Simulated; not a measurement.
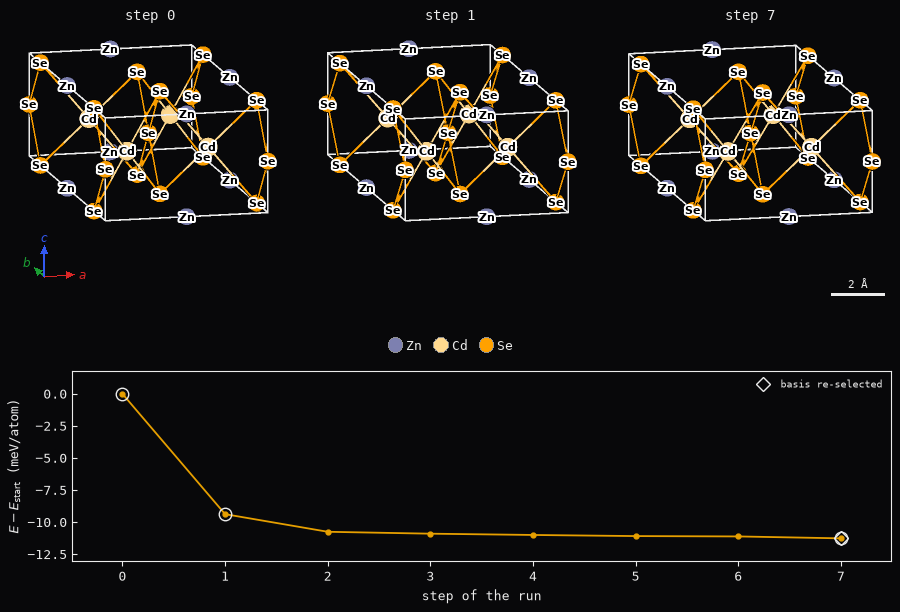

Frames of a relaxation of solid ZnCd$_{2}$Se$_{3}$ (built on the CeAl2Cu3-65 type type), marked on the history of the run. Style: ball-and-stick. Shown: the conventional cell (2 times the calculation's cell), slightly off an axis. Lengths and directions refer to the drawn axes.

All numbers below come from DFT, r2SCAN+rVV10, plane waves, PAW. (plane-wave cutoff 500 eV; k-point mesh 4 × 4 × 6; occupations fermi dirac; smearing width 0.03 eV; no spin polarisation; cell and atoms relaxed; force threshold 0.01 eV/Å; at most 120 steps)

Describe the path.

The largest moves relative to the cell, 0.12 Å, are those of Se atoms. Cd and Zn stay in place. Cell: a 6.332 → 6.506 Å (+2.7 %), b 12.246 → 12.298 Å (+0.4 %), c 3.975 → 3.937 Å (−0.9 %). Volume +2.2 %. Some distances before and after: Se–Se 2.693 → 2.770 Å, Cd–Se 2.829 → 2.791 Å. Among the angles between lasting bonds that change: Cd–Se–Cd 127.8° → 132.4°, Se–Se–Se 84.9° → 89.4°, Se–Se–Se 95.1° → 90.6°. The space group stays Cmmm (No. 65). After 6 accepted moves (7 points after the start) the energy has fallen by 11.3 meV per atom. Largest force component: 0.55 eV/Å at the start, 0.00068 eV/Å at the end. The pressure goes from 0.55 to 0.00 GPa. At 1 point the geometry stayed and the basis and grid were re-selected for the new cell (energy shift of 0.1 meV per atom at most each time). Cost: 5.4 min on 2 threads of Arm Neoverse N1 (shared host), peak memory 1.2 GiB. From step 0 to 1: Se atoms move most (0.11 Å), volume +1.2 %, energy −9.4 meV per atom. From step 1 to 7: volume +1.0 %, energy −1.9 meV per atom.
